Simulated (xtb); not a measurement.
## C4H7B: energy and gradient calculation

C4H7B, SMILES CBC#CC, computed with GFN2-xTB (xtb 6.7.1).

The geometry comes from this level: GFN2-xTB.

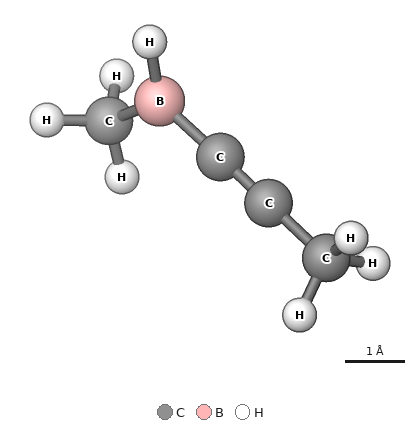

**Figure 1.** The structure as given in the input (ball-and-stick view, seen at a tilt). Bond lengths as drawn: B–C 1.50 to 1.58 Å, B–H 1.17 Å, C–C 1.21 to 1.44 Å and C–H 1.09 Å.

### The input (coord)
```
$coord angs
    -1.9729200     0.3881900     1.3649700  C
    -0.4460700     0.0054100     1.4576500  B
     0.3926500    -0.0999500     0.2214700  C
     1.0557000    -0.2003600    -0.7851400  C
     1.8527700    -0.3165400    -1.9841000  C
    -2.1693300     1.2928400     1.9407700  H
    -2.3328100     0.5520700     0.3528000  H
    -2.5869100    -0.3894800     1.8183800  H
     0.0422500    -0.2015700     2.5058700  H
     2.8477800    -0.6959900    -1.7494800  H
     1.3685300    -0.9955100    -2.6863200  H
     1.9483400     0.6608900    -2.4568800  H
$end
```

Command:
```bash
xtb coord --grad --json -P 1 > run.log
```

### Log
```
* xtb version 6.7.1
   ID    Z sym.   atoms
    1    6 C      1, 3-5
    2    5 B      2
    3    1 H      6-12

           -------------------------------------------------
          |                Calculation Setup                |
           -------------------------------------------------

          program call               : xtb coord --grad --json -P 1
          coordinate file            : coord
          omp threads                :                     1

           -------------------------------------------------
          |                 G F N 2 - x T B                 |
           -------------------------------------------------

      * Hamiltonian:
        H0-scaling (s, p, d)           1.850000    2.230000    2.230000
        zeta-weighting                 0.500000
      * Dispersion:
        s8                             2.700000
        a1                             0.520000
        a2                             5.000000
        s9                             5.000000
      * Repulsion:
        kExp                           1.500000    1.000000
        rExp                           1.000000
      * Coulomb:
        alpha                          2.000000
        third order                    shell-resolved
        anisotropic                    true
        a3                             3.000000
        a5                             4.000000
        cn-shift                       1.200000
        cn-exp                         4.000000
        max-rad                        5.000000

          ...................................................
          :                      SETUP                      :
          :.................................................:
          :  # basis functions                  27          :
          :  # atomic orbitals                  27          :
          :  # shells                           17          :
          :  # electrons                        26          :
          :  max. iterations                   250          :
          :  Hamiltonian                  GFN2-xTB          :
          :  restarted?                      false          :
          :  GBSA solvation                  false          :
          :  PC potential                    false          :
          :  electronic temp.          300.0000000     K    :
          :  accuracy                    1.0000000          :
          :  -> integral cutoff          0.2500000E+02      :
          :  -> integral neglect         0.1000000E-07      :
          :  -> SCF convergence          0.1000000E-05 Eh   :
          :  -> wf. convergence          0.1000000E-03 e    :
          :  Broyden damping             0.4000000          :
          :  net charge                          0          :
          :  unpaired electrons                  0          :
          ...................................................

 iter      E             dE          RMSdq      gap      omega  full diag
   1    -13.4279441 -0.134279E+02  0.825E+00    4.61       0.0  T
   2    -13.5398759 -0.111932E+00  0.571E+00    2.59       1.0  T
   3    -13.5240954  0.157805E-01  0.239E+00    4.03       1.0  T
   4    -13.5496581 -0.255627E-01  0.123E+00    3.37       1.0  T
   5    -13.5679025 -0.182444E-01  0.567E-01    3.56       1.0  T
   6    -13.5688936 -0.991048E-03  0.234E-01    3.63       1.0  T
   7    -13.5694076 -0.514067E-03  0.934E-02    3.55       1.0  T
   8    -13.5694588 -0.511455E-04  0.350E-02    3.56       1.0  T
   9    -13.5694662 -0.741944E-05  0.106E-02    3.57       2.7  T
  10    -13.5694670 -0.786699E-06  0.130E-03    3.56      22.2  T
  11    -13.5694670 -0.215338E-08  0.662E-04    3.56      43.6  T
  12    -13.5694670 -0.302519E-08  0.352E-05    3.56     820.8  T

   *** convergence criteria satisfied after 12 iterations ***

         #    Occupation            Energy/Eh            Energy/eV
      -------------------------------------------------------------
         1        2.0000           -0.6114268             -16.6378
       ...           ...                  ...                  ...
         7        2.0000           -0.4783515             -13.0166
         8        2.0000           -0.4613368             -12.5536
         9        2.0000           -0.4547894             -12.3754
        10        2.0000           -0.4222583             -11.4902
        11        2.0000           -0.4135344             -11.2528
        12        2.0000           -0.4022457             -10.9457
        13        2.0000           -0.3810792             -10.3697 (HOMO)
        14                         -0.2500934              -6.8054 (LUMO)
        15                         -0.1435469              -3.9061
        16                         -0.0891922              -2.4270
        17                          0.1049297               2.8553
        18                          0.1738216               4.7299
       ...                                ...                  ...
        27                          1.3619214              37.0598
      -------------------------------------------------------------
                  HL-Gap            0.1309858 Eh            3.5643 eV
             Fermi-level           -0.3155863 Eh           -8.5875 eV

 SCC (total)                   0 d,  0 h,  0 min,  0.007 sec
 SCC setup                      ...        0 min,  0.000 sec (  1.356%)
 Dispersion                     ...        0 min,  0.000 sec (  1.090%)
 classical contributions        ...        0 min,  0.000 sec (  0.182%)
 integral evaluation            ...        0 min,  0.001 sec ( 10.900%)
 iterations                     ...        0 min,  0.004 sec ( 57.375%)
 molecular gradient             ...        0 min,  0.002 sec ( 27.493%)
 printout                       ...        0 min,  0.000 sec (  1.407%)

         :::::::::::::::::::::::::::::::::::::::::::::::::::::
         ::                     SUMMARY                     ::
         :::::::::::::::::::::::::::::::::::::::::::::::::::::
         :: total energy             -13.294420254499 Eh    ::
         :: gradient norm              0.000899232909 Eh/a0 ::
         :: HOMO-LUMO gap              3.564305411313 eV    ::
         ::.................................................::
         :: SCC energy               -13.569471182381 Eh    ::
         :: -> isotropic ES            0.023045264815 Eh    ::
         :: -> anisotropic ES          0.004181562074 Eh    ::
         :: -> anisotropic XC          0.009605438294 Eh    ::
         :: -> dispersion             -0.005089651637 Eh    ::
         :: repulsion energy           0.275050927882 Eh    ::
         :: add. restraining           0.000000000000 Eh    ::
         :: total charge              -0.000000000000 e     ::
         :::::::::::::::::::::::::::::::::::::::::::::::::::::

           -------------------------------------------------
          |                Property Printout                |
           -------------------------------------------------

    * Orbital Energies and Occupations

         #    Occupation            Energy/Eh            Energy/eV
      -------------------------------------------------------------
         1        2.0000           -0.6114268             -16.6378
         2        2.0000           -0.5883427             -16.0096
         3        2.0000           -0.5644090             -15.3584
         4        2.0000           -0.5142061             -13.9923
         5        2.0000           -0.4902718             -13.3410
         6        2.0000           -0.4901456             -13.3375
         7        2.0000           -0.4783515             -13.0166
         8        2.0000           -0.4613368             -12.5536
         9        2.0000           -0.4547894             -12.3754
        10        2.0000           -0.4222583             -11.4902
        11        2.0000           -0.4135344             -11.2528
        12        2.0000           -0.4022457             -10.9457
        13        2.0000           -0.3810792             -10.3697 (HOMO)
        14                         -0.2500934              -6.8054 (LUMO)
        15                         -0.1435469              -3.9061
        16                         -0.0891922              -2.4270
        17                          0.1049297               2.8553
        18                          0.1738216               4.7299
        19                          0.1920366               5.2256
        20                          0.2184581               5.9445
        21                          0.2277769               6.1981
        22                          0.2312046               6.2914
        23                          0.2324032               6.3240
        24                          0.2930266               7.9737
       ...                                ...                  ...
        27                          1.3619214              37.0598
      -------------------------------------------------------------
                  HL-Gap            0.1309858 Eh            3.5643 eV
             Fermi-level           -0.3155863 Eh           -8.5875 eV

     #   Z          covCN         q      C6AA      α(0)
     1   6          3.673    -0.180    24.285     7.062
     2   5          2.742     0.244    17.726     7.049
     3   6          1.886    -0.127    34.673     9.510
     4   6          1.960    -0.024    31.723     9.096
     5   6          3.753    -0.088    22.248     6.726
     6   1          0.925     0.039     2.461     2.453
     7   1          0.925     0.025     2.652     2.547
     8   1          0.925     0.039     2.466     2.456
     9   1          0.937    -0.093     5.320     3.606
    10   1          0.924     0.051     2.301     2.372
    11   1          0.924     0.056     2.245     2.343
    12   1          0.925     0.058     2.228     2.334

 Mol. C6AA /au·bohr⁶  :       1361.763083
 Mol. C8AA /au·bohr⁸  :      32533.742574
 Mol. α(0) /au        :         57.554729

Wiberg/Mayer (AO) data.
largest (>0.10) Wiberg bond orders for each atom

 ---------------------------------------------------------------------------
     #   Z sym  total        # sym  WBO       # sym  WBO       # sym  WBO
 ---------------------------------------------------------------------------
     1   6      3.973 --     2      1.032     7      0.989     8      0.960
                             6      0.959
     2   5      3.279 --     3      1.105     1      1.032     9      0.959
     3   6      3.951 --     4      2.730     2      1.105
     4   6      3.964 --     3      2.730     5      1.074
     5   6      3.997 --     4      1.074    10      0.966    11      0.960
                            12      0.958
     6   1      0.998 --     1      0.959
     7   1      0.999 --     1      0.989
     8   1      0.998 --     1      0.960
     9   1      0.991 --     2      0.959
    10   1      0.996 --     5      0.966
    11   1      0.996 --     5      0.960
    12   1      0.996 --     5      0.958
 ---------------------------------------------------------------------------

Topologies differ in total number of bonds
Writing topology from bond orders to xtbtopo.mol

molecular dipole:
                 x           y           z       tot (Debye)
 q only:        0.177      -0.016      -0.346
   full:        0.112       0.009      -0.473       1.236
molecular quadrupole (traceless):
                xx          xy          yy          xz          yz          zz
 q only:        0.142      -0.042      -0.808      -2.440       0.493       0.666
  q+dip:        0.842      -0.667      -3.271      -5.168       0.844       2.429
   full:        0.454      -0.019      -0.850      -3.904       0.883       0.396

           -------------------------------------------------
          | TOTAL ENERGY              -13.294420254499 Eh   |
          | GRADIENT NORM               0.000899232909 Eh/α |
          | HOMO-LUMO GAP               3.564305411313 eV   |
           -------------------------------------------------

------------------------------------------------------------------------
------------------------------------------------------------------------
 total:
 *  cpu-time:     0 d,  0 h,  0 min,  0.018 sec
 * ratio c/w:     1.000 speedup
 SCF:
 *  cpu-time:     0 d,  0 h,  0 min,  0.007 sec
 * ratio c/w:     1.000 speedup
```

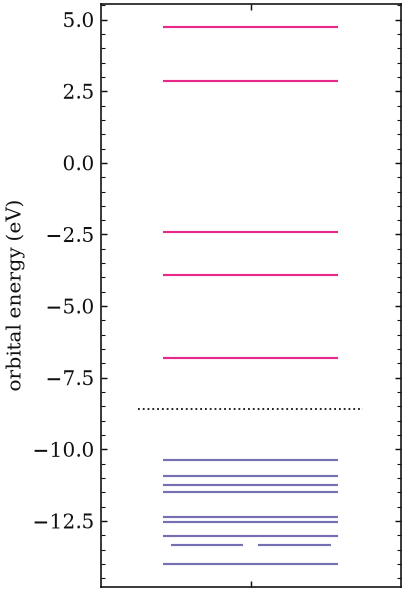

**Figure 2.** Orbital energies near the frontier; the dotted line parts filled from empty levels, and levels within 0.02 eV of each other stand side by side. Highest filled −10.37 eV, lowest empty −6.81 eV, 3.56 eV apart.

### Summary

| quantity | value |
| --- | --- |
| outcome | converged |
| electrons treated | 26 |
| total energy | −13.294420 hartree |
| dispersion energy | −0.005090 hartree |
| basis functions | 27 |
| largest force | 0.025 eV/Å |
| HOMO | −10.37 eV |
| LUMO | −6.81 eV |
| dipole moment | 1.24 D |
| hardware | 1 thread of Arm Neoverse N1, 98 GiB of memory available, shared host |
| peak memory | 0.071 GiB |
